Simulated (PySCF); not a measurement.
## Run report: CH₅AlCl (charge −1), geometry relaxation (part 1 of 3)

The run: geometry relaxation of CH₅AlCl, charge −1. Method and program: HF/6-31G*, RHF (PySCF 2.14.0).

The geometry comes from this level: GFN2-xTB symmetrised. Figures and captions count atoms from 1; the log counts them from 0 in places.

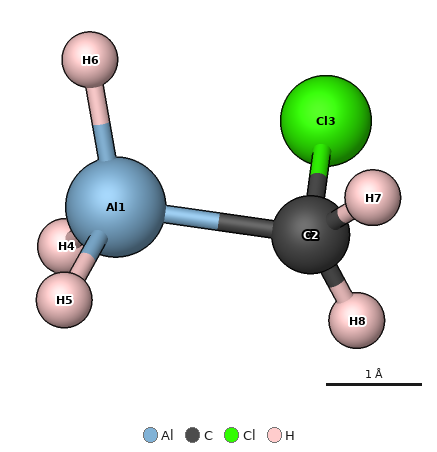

Figure 1. The input geometry (ball-and-stick view, seen at a tilt; atoms are numbered from 1 in the order of the input). Sticks mark near contacts.

### Input (job.py)
```python
# [AlH3-][CH2]Cl
import numpy
from pyscf import gto, scf, symm
from pyscf.hessian import thermo
from pyscf.geomopt.geometric_solver import kernel as optimise

system = gto.Mole()
system.atom = '''
Al     1.253799    -1.337665    -2.170487
C     -0.789864     1.748862    -0.896244
Cl    -0.753940     0.433651     2.223353
H     -0.421698    -3.808452    -1.655844
H      1.643480    -0.787056    -5.135523
H      3.882947    -1.389546    -0.644860
H      0.048016     3.646056    -0.660289
H     -2.784772     2.054231    -1.325596
'''
system.basis = '6-31g*'
system.max_memory = 1860
system.verbose = 3
system.unit = 'bohr'
system.charge = -1
system.build()

mf = scf.RHF(system)
mf.conv_tol = 1e-10
converged, mol_eq = optimise(mf, maxsteps=60, convergence_set='GAU_TIGHT')
print('converged:', converged)
print(mol_eq.tostring())

mf.reset(mol_eq)
system = mol_eq
mf.kernel()
if not mf.converged:
    mf = mf.newton().run(mf.mo_coeff, mf.mo_occ)
e_final = mf.e_tot
print('E = %.10f Eh' % e_final)
hess = mf.Hessian().kernel()
modes = thermo.harmonic_analysis(system, hess)
print('frequencies (1/cm)', numpy.round(modes['freq_wavenumber'], 1))
symm.geom.TOLERANCE = 1e-3  # for the symmetry number
th = thermo.thermo(mf, modes['freq_au'], 298.15, 101325)
thermo.dump_thermo(system, th)
```

Run on 1 thread of Intel Xeon (Sapphire Rapids), 16 GiB of memory available, shared host.

Command:
```bash
OMP_NUM_THREADS=1 python job.py
```

### The program's output
```
#|     Arguments passed to driver run_optimizer():      |#
convergence_set           GAU_TIGHT
customengine              <pyscf.geomopt.geometric_solver.PySCFEngine object>
maxiter                   60
----------------------------------------------------------
Custom engine selected.
Bonds will be generated from interatomic distances less than 1.20 times sum of covalent radii
24 internal coordinates being used (instead of 24 Cartesians)
Internal coordinate system (atoms numbered from 1):
Distance 1-2
Distance 1-4
Distance 1-5
Distance 1-6
Distance 2-3
Distance 2-7
Distance 2-8
Angle 2-1-4
Angle 2-1-5
Angle 2-1-6
Angle 4-1-5
Angle 4-1-6
Angle 5-1-6
Angle 1-2-3
Angle 1-2-8
Angle 3-2-7
Angle 3-2-8
Angle 7-2-8
Out-of-Plane 2-1-7-8
Dihedral 4-1-2-3
Dihedral 4-1-2-7
Dihedral 4-1-2-8
Dihedral 5-1-2-3
Dihedral 5-1-2-7
Dihedral 5-1-2-8
Dihedral 6-1-2-3
Dihedral 6-1-2-7
Dihedral 6-1-2-8
Translation-X 1-8
Translation-Y 1-8
Translation-Z 1-8
Rotation-A 1-8
Rotation-B 1-8
Rotation-C 1-8
<class 'geometric.internal.Distance'> : 7
<class 'geometric.internal.Angle'> : 11
<class 'geometric.internal.OutOfPlane'> : 1
<class 'geometric.internal.Dihedral'> : 9
<class 'geometric.internal.TranslationX'> : 1
<class 'geometric.internal.TranslationY'> : 1
<class 'geometric.internal.TranslationZ'> : 1
<class 'geometric.internal.RotationA'> : 1
<class 'geometric.internal.RotationB'> : 1
<class 'geometric.internal.RotationC'> : 1
> ===== Optimization Info: ====
> Job type: Energy minimization
> Maximum number of optimization cycles: 60
> Initial / maximum trust radius (Angstrom): 0.100 / 0.300
> Convergence Criteria:
> Will converge when all 5 criteria are reached:
>  |Delta-E| < 1.00e-06
>  RMS-Grad  < 1.00e-05
>  Max-Grad  < 1.50e-05
>  RMS-Disp  < 4.00e-05
>  Max-Disp  < 6.00e-05
> === End Optimization Info ===

Geometry optimization cycle 1
Cartesian coordinates (Angstrom)
 Atom        New coordinates             dX        dY        dZ
  Al   0.663482  -0.707862  -1.148572    0.000000  0.000000  0.000000
   C  -0.417978   0.925458  -0.474272    0.000000  0.000000  0.000000
  Cl  -0.398968   0.229478   1.176548    0.000000  0.000000  0.000000
   H  -0.223153  -2.015346  -0.876235    0.000000  0.000000  0.000000
   H   0.869692  -0.416492  -2.717602    0.000000  0.000000  0.000000
   H   2.054767  -0.735316  -0.341245    0.000000  0.000000  0.000000
   H   0.025409   1.929410  -0.349410    0.000000  0.000000  0.000000
   H  -1.473638   1.087052  -0.701475    0.000000  0.000000  0.000000
converged SCF energy = -742.1473394427
--------------- RHF_Scanner gradients ---------------
         x                y                z
0 Al     0.0028022578    -0.0129215264     0.0139844407
1 C    -0.0033766431    -0.0138004182     0.0090291231
2 Cl     0.0126209362    -0.0016465393    -0.0466965092
3 H     0.0036113694     0.0064038272     0.0016183846
4 H    -0.0049834709     0.0037497393     0.0124343059
5 H    -0.0062272002     0.0000937158    -0.0002314127
6 H     0.0013702669     0.0135495223     0.0065094915
7 H    -0.0058175160     0.0045716792     0.0033521760
----------------------------------------------
cycle 1: E = -742.147339443  dE = -742.147  norm(grad) = 0.0598261
Step    0 : Gradient = 2.115e-02/4.840e-02 (rms/max) Energy = -742.1473394427
Hessian Eigenvalues: 2.30000e-02 4.52312e-02 5.00000e-02 ... 2.67869e-01 3.31262e-01 3.45173e-01

Geometry optimization cycle 2
Cartesian coordinates (Angstrom)
 Atom        New coordinates             dX        dY        dZ
  Al   0.672473  -0.706872  -1.178775    0.008991  0.000990 -0.030203
   C  -0.432070   0.905012  -0.439855   -0.014092 -0.020446  0.034417
  Cl  -0.525031   0.372194   1.322619   -0.126064  0.142716  0.146072
   H  -0.193600  -2.048783  -0.935053    0.029553 -0.033437 -0.058818
   H   0.893370  -0.426930  -2.770420    0.023678 -0.010437 -0.052818
   H   2.086634  -0.741687  -0.391730    0.031867 -0.006371 -0.050485
   H   0.075720   1.866780  -0.363414    0.050311 -0.062630 -0.014004
   H  -1.477883   1.076668  -0.675635   -0.004245 -0.010384  0.025840
converged SCF energy = -742.161404285421
--------------- RHF_Scanner gradients ---------------
         x                y                z
0 Al     0.0059528657    -0.0092221133     0.0067294842
1 C    -0.0070698710     0.0035181507    -0.0043839639
2 Cl     0.0054479392    -0.0023347708    -0.0194375030
3 H     0.0021471142     0.0038100951     0.0004361529
4 H    -0.0019218636     0.0007940694     0.0052515185
5 H    -0.0031920804    -0.0007627401    -0.0008604218
6 H     0.0031553030     0.0035747067     0.0054462656
7 H    -0.0045194070     0.0006226025     0.0068184675
----------------------------------------------
cycle 2: E = -742.161404285  dE = -0.0140648  norm(grad) = 0.0290298
Step    1 : Displace = 1.002e-01/2.400e-01 (rms/max) Trust = 1.000e-01 (=) Grad = 1.026e-02/2.032e-02 (rms/max) E (change) = -742.1614042854 (-1.406e-02) Quality = 0.954
Hessian Eigenvalues: 2.30000e-02 4.58304e-02 5.00000e-02 ... 2.58384e-01 3.30881e-01 3.44660e-01

Geometry optimization cycle 3
Cartesian coordinates (Angstrom)
 Atom        New coordinates             dX        dY        dZ
  Al   0.662292  -0.699956  -1.192735   -0.010181  0.006917 -0.013960
   C  -0.419742   0.858656  -0.383011    0.012327 -0.046355  0.056845
  Cl  -0.619802   0.503546   1.459559   -0.094771  0.131352  0.136939
   H  -0.188326  -2.081056  -0.986507    0.005273 -0.032273 -0.051454
   H   0.874851  -0.377055  -2.796978   -0.018519  0.049875 -0.026558
   H   2.101221  -0.727399  -0.420824    0.014587  0.014288 -0.029094
   H   0.123738   1.792710  -0.403547    0.048018 -0.074070 -0.040132
   H  -1.434619   1.026934  -0.708222    0.043264 -0.049734 -0.032586
converged SCF energy = -742.167199214402
--------------- RHF_Scanner gradients ---------------
         x                y                z
0 Al     0.0020653512     0.0002380907     0.0006871378
1 C    -0.0057091339     0.0076127699    -0.0071050658
2 Cl     0.0012951114    -0.0045291774     0.0039734712
3 H    -0.0004866074     0.0007507246     0.0009973225
4 H     0.0005096977    -0.0006424967    -0.0000614755
5 H    -0.0009270334     0.0004184499     0.0007012597
6 H     0.0021644603    -0.0029963392    -0.0010487515
7 H     0.0010881541    -0.0008520219     0.0018561015
----------------------------------------------
cycle 3: E = -742.167199214  dE = -0.00579493  norm(grad) = 0.0144194
Step    2 : Displace = 9.630e-02/2.126e-01 (rms/max) Trust = 1.414e-01 (+) Grad = 5.098e-03/1.188e-02 (rms/max) E (change) = -742.1671992144 (-5.795e-03) Quality = 1.175
Hessian Eigenvalues: 2.29959e-02 4.21109e-02 5.00000e-02 ... 2.96900e-01 3.36055e-01 3.47106e-01

Geometry optimization cycle 4
Cartesian coordinates (Angstrom)
 Atom        New coordinates             dX        dY        dZ
  Al   0.665560  -0.717595  -1.189279    0.003267 -0.017639  0.003456
   C  -0.391148   0.844732  -0.361337    0.028594 -0.013925  0.021674
  Cl  -0.672896   0.606629   1.489420   -0.053094  0.103083  0.029861
   H  -0.176864  -2.115020  -1.017972    0.011463 -0.033964 -0.031465
   H   0.849010  -0.353439  -2.792161   -0.025841  0.023616  0.004817
   H   2.130801  -0.768695  -0.457317    0.029580 -0.041296 -0.036493
   H   0.090314   1.813214  -0.371007   -0.033424  0.020503  0.032539
   H  -1.395164   0.986556  -0.732610    0.039455 -0.040378 -0.024388
converged SCF energy = -742.168154553222
--------------- RHF_Scanner gradients ---------------
         x                y                z
0 Al    -0.0022793188     0.0001268082     0.0002305700
1 C     0.0008369518    -0.0006439752    -0.0088648517
2 Cl     0.0005139259     0.0004861462     0.0036364396
3 H    -0.0004156350    -0.0012259643     0.0000709181
4 H     0.0010904001    -0.0005643969    -0.0010241612
5 H     0.0002720060     0.0010029589     0.0006016874
6 H    -0.0023391115     0.0001650696     0.0036922966
7 H     0.0023207814     0.0006533535     0.0016571014
----------------------------------------------
cycle 4: E = -742.168154553  dE = -0.000955339  norm(grad) = 0.0114917
Step    3 : Displace = 6.116e-02/1.174e-01 (rms/max) Trust = 2.000e-01 (+) Grad = 4.063e-03/8.928e-03 (rms/max) E (change) = -742.1681545532 (-9.553e-04) Quality = 0.893
Hessian Eigenvalues: 2.29069e-02 2.79792e-02 5.00000e-02 ... 3.08180e-01 3.36492e-01 3.49965e-01

Geometry optimization cycle 5
Cartesian coordinates (Angstrom)
 Atom        New coordinates             dX        dY        dZ
  Al   0.672142  -0.719099  -1.174452    0.006583 -0.001504  0.014827
   C  -0.396255   0.823917  -0.328834   -0.005106 -0.020815  0.032503
  Cl  -0.734667   0.672212   1.511541   -0.061771  0.065584  0.022122
   H  -0.153298  -2.127225  -1.038139    0.023566 -0.012205 -0.020167
   H   0.809805  -0.296305  -2.764062   -0.039204  0.057134  0.028099
   H   2.156470  -0.790083  -0.482838    0.025669 -0.021388 -0.025521
   H   0.133701   1.765942  -0.411711    0.043387 -0.047272 -0.040704
   H  -1.388285   0.967023  -0.743769    0.006878 -0.019533 -0.011159
converged SCF energy = -742.168580948422
--------------- RHF_Scanner gradients ---------------
         x                y                z
0 Al    -0.0002494768     0.0015251940    -0.0006285389
1 C     0.0011521534    -0.0002885626    -0.0021175352
2 Cl    -0.0015951501    -0.0002665632     0.0049721512
3 H    -0.0003826428    -0.0000667390    -0.0002864839
4 H     0.0005256536    -0.0007572966    -0.0004207576
5 H     0.0005192834     0.0004027473     0.0000608523
6 H     0.0014316855    -0.0005817104    -0.0014072128
7 H    -0.0014015062     0.0000329304    -0.0001724752
----------------------------------------------
cycle 5: E = -742.168580948  dE = -0.000426395  norm(grad) = 0.00663889
Step    4 : Displace = 5.610e-02/9.192e-02 (rms/max) Trust = 2.828e-01 (+) Grad = 2.347e-03/5.229e-03 (rms/max) E (change) = -742.1685809484 (-4.264e-04) Quality = 0.779
Hessian Eigenvalues: 2.29254e-02 3.13477e-02 5.00000e-02 ... 3.31381e-01 3.38973e-01 4.62262e-01

Geometry optimization cycle 6
Cartesian coordinates (Angstrom)
 Atom        New coordinates             dX        dY        dZ
  Al   0.675517  -0.721493  -1.171877    0.003375 -0.002393  0.002575
   C  -0.393134   0.829940  -0.336255    0.003121  0.006023 -0.007421
  Cl  -0.724074   0.659200   1.496004    0.010593 -0.013012 -0.015538
   H  -0.155028  -2.123853  -1.028088   -0.001730  0.003372  0.010050
   H   0.807052  -0.295945  -2.760580   -0.002753  0.000359  0.003482
   H   2.157741  -0.801339  -0.481515    0.001271 -0.011256  0.001323
   H   0.117991   1.783091  -0.402699   -0.015710  0.017150  0.009012
   H  -1.386452   0.966781  -0.747252    0.001833 -0.000242 -0.003484
converged SCF energy = -742.168731028747
--------------- RHF_Scanner gradients ---------------
         x                y                z
0 Al     0.0002236983    -0.0002818787     0.0002034046
1 C     0.0005397586    -0.0002771546    -0.0023392543
2 Cl    -0.0005508475     0.0000878937     0.0016473603
3 H    -0.0000894564     0.0001158066    -0.0002828908
4 H     0.0001192520    -0.0002417384    -0.0000024708
5 H     0.0001680292     0.0002582462    -0.0001076587
6 H     0.0001537805    -0.0000379219     0.0002142019
7 H    -0.0005642147     0.0003767471     0.0006673078
----------------------------------------------
cycle 6: E = -742.168731029  dE = -0.00015008  norm(grad) = 0.00320831
Step    5 : Displace = 1.392e-02/2.506e-02 (rms/max) Trust = 3.000e-01 (+) Grad = 1.134e-03/2.417e-03 (rms/max) E (change) = -742.1687310287 (-1.501e-04) Quality = 1.169
Hessian Eigenvalues: 2.29322e-02 3.42878e-02 5.00000e-02 ... 3.31863e-01 3.39685e-01 4.37506e-01

Geometry optimization cycle 7
Cartesian coordinates (Angstrom)
 Atom        New coordinates             dX        dY        dZ
  Al   0.676482  -0.720973  -1.169325    0.000965  0.000520  0.002552
   C  -0.391493   0.830022  -0.333830    0.001642  0.000082  0.002425
  Cl  -0.724599   0.661120   1.491951   -0.000525  0.001920 -0.004053
   H  -0.154139  -2.123117  -1.023845    0.000889  0.000736  0.004243
   H   0.800134  -0.286272  -2.756562   -0.006919  0.009674  0.004018
   H   2.159302  -0.809679  -0.483008    0.001561 -0.008340 -0.001493
   H   0.115091   1.785350  -0.403251   -0.002899  0.002258 -0.000551
   H  -1.381165   0.959931  -0.754394    0.005287 -0.006850 -0.007141
converged SCF energy = -742.168764009493
--------------- RHF_Scanner gradients ---------------
         x                y                z
0 Al     0.0003257147    -0.0005002375     0.0003498142
1 C    -0.0002729936    -0.0001523658    -0.0010981482
2 Cl    -0.0000401112     0.0001162293     0.0003888056
3 H     0.0000145379     0.0001153966    -0.0001532316
4 H    -0.0000578930     0.0000460677     0.0000268974
5 H    -0.0000426754     0.0001145501    -0.0001203349
6 H    -0.0000408177     0.0000168854     0.0002761277
7 H     0.0001142384     0.0002434743     0.0003300698
----------------------------------------------
cycle 7: E = -742.168764009  dE = -3.29807e-05  norm(grad) = 0.00151022
Step    6 : Displace = 7.308e-03/1.274e-02 (rms/max) Trust = 3.000e-01 (=) Grad = 5.339e-04/1.142e-03 (rms/max) E (change) = -742.1687640095 (-3.298e-05) Quality = 1.269
Hessian Eigenvalues: 2.29442e-02 3.03695e-02 5.00000e-02 ... 3.31857e-01 3.40276e-01 4.61336e-01

Geometry optimization cycle 8
Cartesian coordinates (Angstrom)
 Atom        New coordinates             dX        dY        dZ
  Al   0.676357  -0.719246  -1.169149   -0.000125  0.001727  0.000177
   C  -0.390279   0.830331  -0.331901    0.001214  0.000309  0.001929
  Cl  -0.725265   0.660767   1.490674   -0.000666 -0.000353 -0.001277
   H  -0.154577  -2.121600  -1.021111   -0.000438  0.001517  0.002734
   H   0.798463  -0.283538  -2.756393   -0.001670  0.002734  0.000169
   H   2.159577  -0.812715  -0.483515    0.000275 -0.003036 -0.000508
   H   0.114173   1.786659  -0.403761   -0.000918  0.001309 -0.000510
   H  -1.378837   0.955723  -0.757107    0.002328 -0.004208 -0.002713
converged SCF energy = -742.168770740919
--------------- RHF_Scanner gradients ---------------
         x                y                z
0 Al     0.0001183139    -0.0001845053     0.0002008967
1 C    -0.0001828592    -0.0001051152    -0.0002484512
2 Cl     0.0000594573     0.0000515593    -0.0000167683
3 H     0.0000304912     0.0000149040    -0.0000329303
4 H    -0.0000578006     0.0000846410    -0.0000184809
5 H    -0.0000535782     0.0000252848    -0.0000407601
6 H    -0.0000012451     0.0000241815     0.0001125465
7 H     0.0000872206     0.0000890498     0.0000439477
```

The PySCF run behind this (8 atoms in its input) needed 93 s of wall time on one thread of Intel Xeon Platinum 8488C (Sapphire Rapids). The machine was shared with other jobs, which can slow a run.
